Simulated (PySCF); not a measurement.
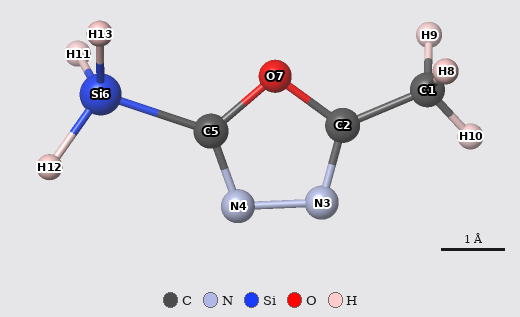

*The structure (ball-and-stick view, seen at a tilt; atoms are numbered from 1 in the order of the input).*

Bond lengths as drawn: C–C 1.48 Å, C–H 1.09 Å, C–N 1.29 Å, C–O 1.35 to 1.36 Å, C–Si 1.88 Å, H–Si 1.46 Å and N–N 1.35 Å.

# C₃H₆N₂OSi: excited-state calculation

C₃H₆N₂OSi, SMILES Cc1nnc([SiH3])o1, computed with TDDFT PBE0/def2-SVPD, vertical, gas phase, core orbitals frozen in the response (PySCF 2.14.0).

The geometry comes from this level: GFN2-xTB.

Log:
```
coarse grid: 11816 points
cycle   1  E = -591.2262251786  dE =  1.143e+00  |g| = 4.903e-01  |ddm| = 5.100e+00
cycle   2  E = -591.1897014432  dE =  3.652e-02  |g| = 6.635e-01  |ddm| = 1.739e+00
cycle   3  E = -591.2765448536  dE = -8.684e-02  |g| = 1.109e-01  |ddm| = 1.013e+00
cycle   4  E = -591.2783842603  dE = -1.839e-03  |g| = 6.258e-02  |ddm| = 2.147e-01
cycle   5  E = -591.2791963691  dE = -8.121e-04  |g| = 1.645e-02  |ddm| = 1.037e-01
cycle   6  E = -591.2792483215  dE = -5.195e-05  |g| = 3.798e-03  |ddm| = 1.996e-02
cycle   7  E = -591.2792517415  dE = -3.420e-06  |g| = 5.804e-04  |ddm| = 6.078e-03
final grid: 110976 points
cycle   8  E = -591.3569371618  dE = -1.474e-05  |g| = 1.023e-02  |ddm| = 7.290e-02
cycle   9  E = -591.3568878690  dE =  4.929e-05  |g| = 1.877e-02  |ddm| = 3.459e-02
cycle  10  E = -591.3569568133  dE = -6.894e-05  |g| = 2.399e-03  |ddm| = 2.211e-02
cycle  11  E = -591.3569581821  dE = -1.369e-06  |g| = 4.306e-04  |ddm| = 3.410e-03
cycle  12  E = -591.3569582187  dE = -3.663e-08  |g| = 7.748e-05  |ddm| = 8.782e-04
cycle  13  E = -591.3569582201  dE = -1.381e-09  |g| = 2.284e-05  |ddm| = 1.630e-04
cycle  14  E = -591.3569582202  dE = -1.237e-10  |g| = 6.956e-06  |ddm| = 4.650e-05
```

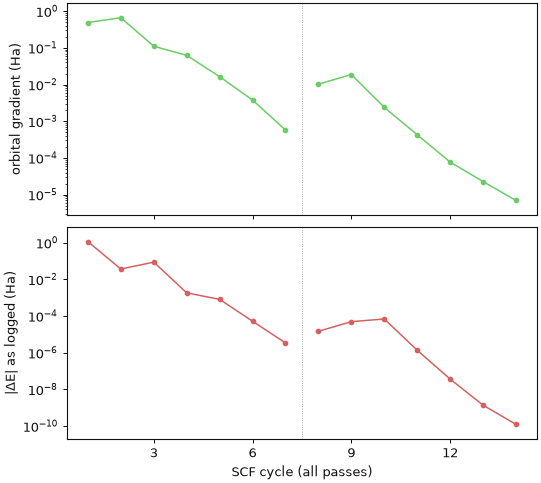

*Convergence of the self-consistent field: orbital gradient and size of the energy change against the SCF cycle. The dotted line marks the change from a coarse to the final integration grid.*

The first 7 cycles use a coarse grid, the final grid takes over at cycle 8, and the field converges after 14 cycles in all.

```
converged SCF energy = -591.3569582202

Static polarisability (au): isotropic 77.586, principal 56.926 72.014 103.819

Singlet excitations
state   eV       nm        f      main configurations
  1   5.3374    232.3   0.00027   H->L 0.99
  2   6.3225    196.1   0.35385   H-1->L 0.97
  3   6.6563    186.3   0.01373   H-2->L 0.36, H->L+3 0.30, H->L+2 0.24
  4   6.8520    180.9   0.00058   H-2->L 0.61, H->L+3 0.18, H->L+2 0.14
  5   7.0847    175.0   0.00003   H-1->L+1 0.98
  6   7.1586    173.2   0.02746   H->L+1 0.97

Triplet excitations (Tamm-Dancoff, eV): 4.4042 4.7878
```

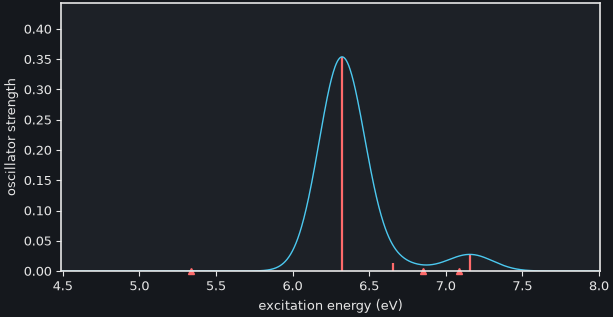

*Computed excitations as sticks (degenerate states added up, dark ones marked on the axis), with a Gaussian envelope of 0.35 eV full width at half maximum, scaled to the tallest.*

Of the 6 states the lowest lies at 5.34 eV (f = 0.000); the strongest line is at 6.32 eV, or 196 nm (f = 0.354).

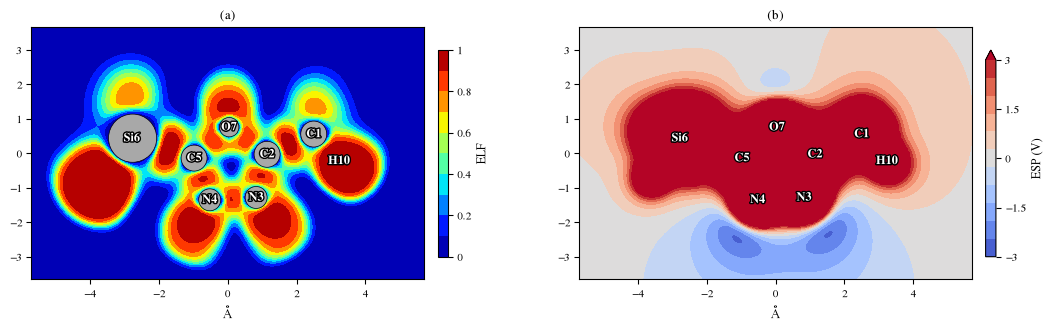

*(a) electron localisation function; (b) molecular electrostatic potential on the plane of atoms C1, C2 and O7. Grey discs, where drawn, cover atomic cores.*

The section cuts through C, N, Si, O and H sites. C–N (1.29 Å): the ELF peaks at about 0.90 between the atoms (a multiple bond by its length, whose ELF region spreads away from the axis). C–O (1.35 Å): the ELF peaks at about 0.90 between the atoms, which marks a polar covalent bond.

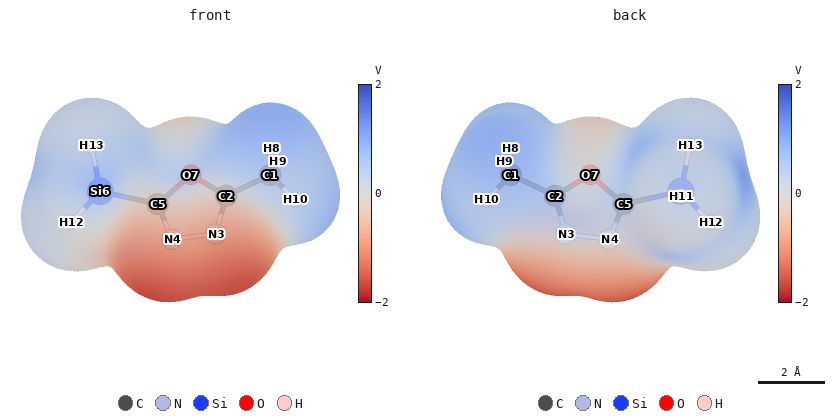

*The molecular electrostatic potential painted on the density surface at 0.001 e/bohr³, seen at a tilt and from behind; the colour scale runs from red (negative) to blue (positive).*

A positive charge is drawn to the negative regions and a negative charge to the positive ones.

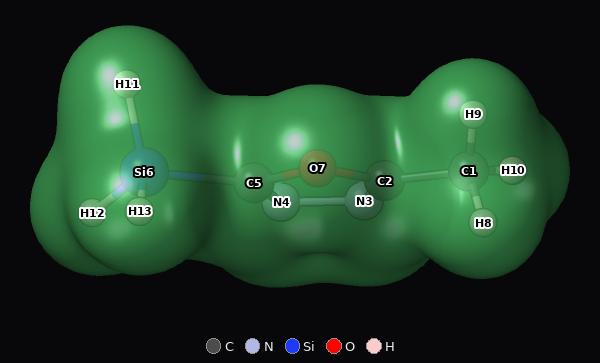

*Isosurface of the electron density at 0.05 e/Å³ (green), seen from the side.*

At this value the surface is in one piece. On the grid the lowest density along these lines, outside the cores, is 2.6 e/Å³ (C–N, 1.29 Å), 2.5 e/Å³ (N–N, 1.35 Å), 1.9 e/Å³ (C–O, 1.35 Å) and 1.8 e/Å³ (C–C, 1.48 Å).

The run was set up as follows.

Input:
```
{"job": {"kind": "uv", "xc": "PBE0", "basis": "def2-SVPD", "nstates": 6, "ntriplets": 2}, "charge": 0, "multiplicity": 1}
C     -2.544183     0.100416     0.402526
C     -1.204032    -0.169109    -0.156946
N     -0.914399    -0.827948    -1.230682
N      0.428320    -0.814167    -1.354075
C      0.908239    -0.150753    -0.352552
Si     2.704021     0.198645     0.064889
O     -0.089516     0.292126     0.455053
H     -2.807666     1.146782     0.251250
H     -2.549440    -0.103191     1.471488
H     -3.269666    -0.528784    -0.103018
H      3.072271    -0.674585     1.180798
H      3.488062    -0.068366    -1.132605
H      2.773601     1.599420     0.486146
```

The first line tells a small driver script what to run in PySCF; the rest is the geometry in Å.

Launched with:
```bash
OMP_NUM_THREADS=1 python <driver script> task.json out
```

Results in brief:

- outcome: converged
- total energy: −591.356958 hartree
- HOMO: −7.83 eV
- LUMO: −0.80 eV
- dipole moment: 3.29 D
- mean polarisability: 77.59 a.u.
- lowest singlet excitation: 5.34 eV
- hardware: 1 CPU thread, shared host
- wall time: 30 s
- peak memory: 0.81 GiB

Hardware used: one thread of Arm Neoverse V1. The machine was shared with other jobs.
